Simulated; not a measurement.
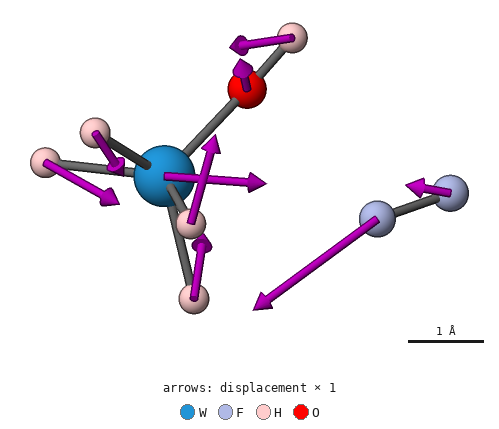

This is a relaxation of WH$_{5}$OF$_{2}$ (multiplicity 2). The starting structure is drawn; purple arrows show the displacements, at their true length. The two geometries are superimposed by the best rigid fit.

A ball-and-stick model, seen from a free direction.

The run was meant to prepare an end point of a later path (reaction) calculation, from a guessed geometry; whether the relaxed structure still is that end point isn't judged here.

These are results of an electronic-structure code, UKS B3LYP/def2-SVP, not measurements. (collinear spin; force threshold 0.03 eV/Å; at most 50 steps)

Q: Atoms of which element are displaced furthest, and by how much?

A: Fluorine: up to 2.12 Å, against 1.43 Å for tungsten.

Q: Describe the change and its energy.

A: The largest move after the best rigid fit is that of an F atom, 2.12 Å. By element the largest moves are F 2.12 Å, W 1.43 Å, H 1.34 Å, O 0.61 Å. Near-neighbour distances that change, for instance: F–W 3.870 → 1.853 Å, F–F 1.302 → 2.822 Å, H–H 1.995 → 0.815 Å, F–W 3.053 → 1.919 Å. New bonds form, among them: F–W (3.05 → 1.92 Å), F–W (3.87 → 1.85 Å). Bonds break, among them: F–F (1.30 → 2.82 Å). Among the angles between lasting bonds that change: H–W–H 106.9° → 51.8°, H–W–H 71.1° → 125.6°, H–W–H 71.8° → 23.4°. Over 44 accepted moves (47 points after the start) the energy falls by 8.125 eV. The largest force component goes from 3.9 to 0.029 eV/Å. The line search rejected the trial steps at points 34, 38, 43 of the run, counted from 0.

Limits of the set-up: the start holds two separate molecules, 2.6 Å apart at their closest, whose relative position is a soft coordinate and is computed without a dispersion correction.

Timing: the B3LYP/def2-SVP relaxation behind this (9 atoms in its input) took 2.3 min (wall time) on 4 threads of Arm Neoverse V1, with a peak memory of 0.3 GiB. The command was `dft run input.yaml --threads 4 --pin off --max-ram 5120MiB --backend cpu --events-out ev --progress --plain --runs-dir out`. The host was shared, so the time is rough. The program was a development build.
